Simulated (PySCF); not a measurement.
Run report: CHF$_{3}$ (charge +1), geometry relaxation

The run: geometry relaxation of CHF$_{3}$, charge +1, multiplicity 2. Method and program: PBE0-D3(BJ)/def2-SVP geometry optimisation, gas phase (PySCF 2.14.0).

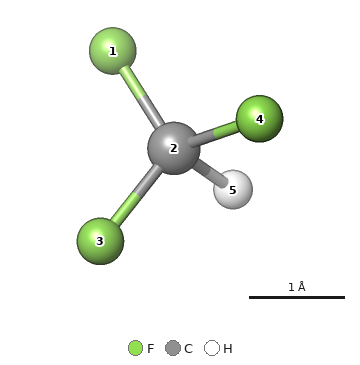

*The starting structure (ball-and-stick view, seen at a tilt; atoms are numbered from 1 in the order of the input).*

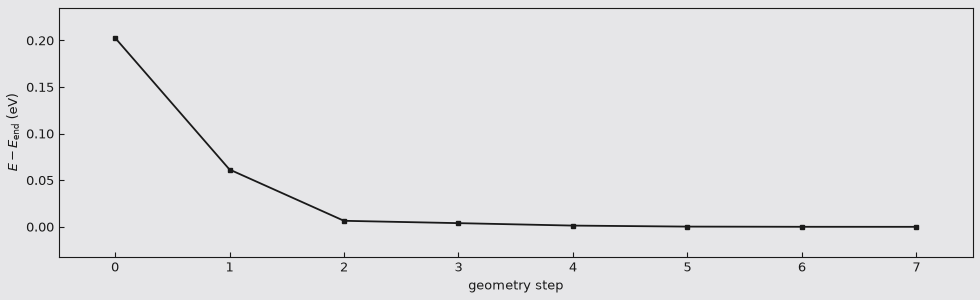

*Progress of the relaxation, step by step (steps are counted from 0).*

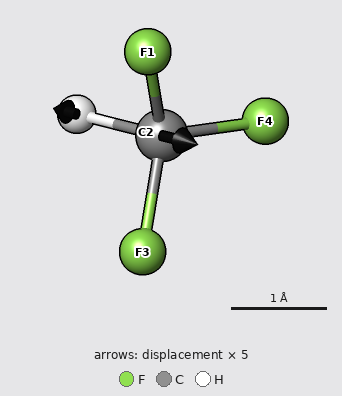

*The starting structure with the displacements as black arrows, magnified 5 times (ball-and-stick view, seen at a tilt). The two geometries are laid on each other by the best rigid fit.*

The energy falls by 0.203 eV in 7 geometry steps. Largest force component: 3.5 eV/Å at the start, 0.02 eV/Å at the end. C2 moves most after the best rigid fit: 0.10 Å. Largest moves by element: C 0.10 Å, H 0.07 Å, F 0.01 Å. Distances before and after: C2–H5 1.207 → 1.377 Å, C2–F3 1.300 → 1.268 Å. Among the angles that change: F1–C2–H5 104.8° → 99.8°, F1–C2–F3 113.6° → 117.1°. (Atoms are counted from 1 in the order of the input.)

The input and output of the run follow.

Input file
```
{"job": {"xc": "PBE0", "basis": "def2-SVP", "d3": "d3bj", "grid": 1, "kind": "geom"}, "charge": 1, "multiplicity": 2}
F      1.111994    -0.612657    -0.360193
C      0.006167    -0.000857    -0.055026
F     -1.062267    -0.696322    -0.310525
F     -0.050852     1.222927    -0.490183
H      0.029445     0.098320     1.147187
```

The first line tells a small driver script what to run in PySCF; the rest is the geometry in Å.

Command:
```bash
OMP_NUM_THREADS=1 python <driver script> task.json out
```

The program's output
```
step   0  E = -337.15704764  max force = 0.068270
step   1  E = -337.16224358  max force = 0.021003
step   2  E = -337.16426688  max force = 0.004820
step   3  E = -337.16435926  max force = 0.004207
step   4  E = -337.16445554  max force = 0.002399
step   5  E = -337.16449555  max force = 0.000990
step   6  E = -337.16450333  max force = 0.000527
step   7  E = -337.16450465  max force = 0.000386
optimisation converged
```

Trajectory as extended XYZ (Å, eV, eV/Å), 8 frames, from step=0 to step=7
```
5
Properties=species:S:1:pos:R:3:forces:R:3 step=0 energy=-9174.51057
F     1.1120   -0.6127   -0.3602   -0.5810   0.3786   0.8614
C     0.0062   -0.0009   -0.0550   -0.0772  -0.2918  -3.5106
F    -1.0623   -0.6963   -0.3105    0.5912   0.4556   0.8408
F    -0.0508    1.2229   -0.4902    0.0561  -0.6187   0.9253
H     0.0295    0.0983    1.1472    0.0110   0.0763   0.8831
5
Properties=species:S:1:pos:R:3:forces:R:3 step=1 energy=-9174.65196
F    -0.7994    0.9447   -0.4162    0.1131  -0.0736  -0.5612
C     0.0057   -0.0069   -0.1752   -0.0120  -0.0746   1.0800
F     1.2492    0.1822   -0.3603   -0.1692  -0.0265  -0.5646
F    -0.4367   -1.1978   -0.2495    0.0745   0.1255  -0.5256
H     0.0155    0.0891    1.1326   -0.0064   0.0492   0.5714
5
Properties=species:S:1:pos:R:3:forces:R:3 step=2 energy=-9174.70702
F    -0.7912    0.9360   -0.4429   -0.0405   0.0943  -0.0187
C     0.0055   -0.0051   -0.1410   -0.0051  -0.1073  -0.2479
F     1.2381    0.1787   -0.3877    0.0823   0.0528  -0.0020
F    -0.4330   -1.1907   -0.2754   -0.0302  -0.0729   0.0276
H     0.0150    0.0925    1.1783   -0.0066   0.0332   0.2409
5
Properties=species:S:1:pos:R:3:forces:R:3 step=3 energy=-9174.70953
F    -0.7902    0.9375   -0.4434    0.0028  -0.0132   0.0013
C     0.0055   -0.0071   -0.1441    0.0081  -0.0582  -0.2163
F     1.2391    0.1803   -0.3901   -0.0336  -0.0091   0.0212
F    -0.4341   -1.1938   -0.2768    0.0261   0.0611   0.0304
H     0.0139    0.0943    1.1857   -0.0035   0.0194   0.1634
5
Properties=species:S:1:pos:R:3:forces:R:3 step=4 energy=-9174.71215
F    -0.7898    0.9378   -0.4441    0.0454  -0.0809   0.0067
C     0.0060   -0.0092   -0.1506    0.0141   0.0192  -0.1234
F     1.2395    0.1798   -0.3936   -0.0965  -0.0308   0.0299
F    -0.4336   -1.1947   -0.2801    0.0350   0.0875   0.0252
H     0.0123    0.0975    1.1998    0.0021   0.0050   0.0616
5
Properties=species:S:1:pos:R:3:forces:R:3 step=5 energy=-9174.71324
F    -0.7893    0.9366   -0.4448    0.0255  -0.0509  -0.0088
C     0.0062   -0.0101   -0.1558    0.0016   0.0424  -0.0416
F     1.2384    0.1789   -0.3954   -0.0441  -0.0197   0.0158
F    -0.4329   -1.1938   -0.2828    0.0138   0.0313   0.0198
H     0.0119    0.0998    1.2101    0.0032  -0.0031   0.0147
5
Properties=species:S:1:pos:R:3:forces:R:3 step=6 energy=-9174.71345
F    -0.7893    0.9359   -0.4456    0.0099  -0.0174  -0.0181
C     0.0062   -0.0098   -0.1580   -0.0062   0.0271  -0.0067
F     1.2377    0.1783   -0.3957   -0.0048  -0.0030   0.0050
F    -0.4326   -1.1929   -0.2835   -0.0007  -0.0039   0.0175
H     0.0123    0.0999    1.2142    0.0018  -0.0028   0.0022
5
Properties=species:S:1:pos:R:3:forces:R:3 step=7 energy=-9174.71349
F    -0.7893    0.9357   -0.4462    0.0030  -0.0062  -0.0198
C     0.0061   -0.0095   -0.1583   -0.0052   0.0125   0.0005
F     1.2376    0.1783   -0.3957    0.0028   0.0000   0.0025
F    -0.4327   -1.1926   -0.2833   -0.0012  -0.0052   0.0169
H     0.0126    0.0993    1.2148    0.0006  -0.0011  -0.0001
```

Key numbers

| quantity | value |
| --- | --- |
| outcome | converged |
| total energy | −337.164505 hartree |
| ⟨S²⟩ | 0.754 |
| point group | C3v |
| hardware | 1 CPU thread, shared host |
| wall time | 21 s |
| peak memory | 0.39 GiB |

Hardware used: one thread of Arm Neoverse N1. The machine was shared with other jobs.
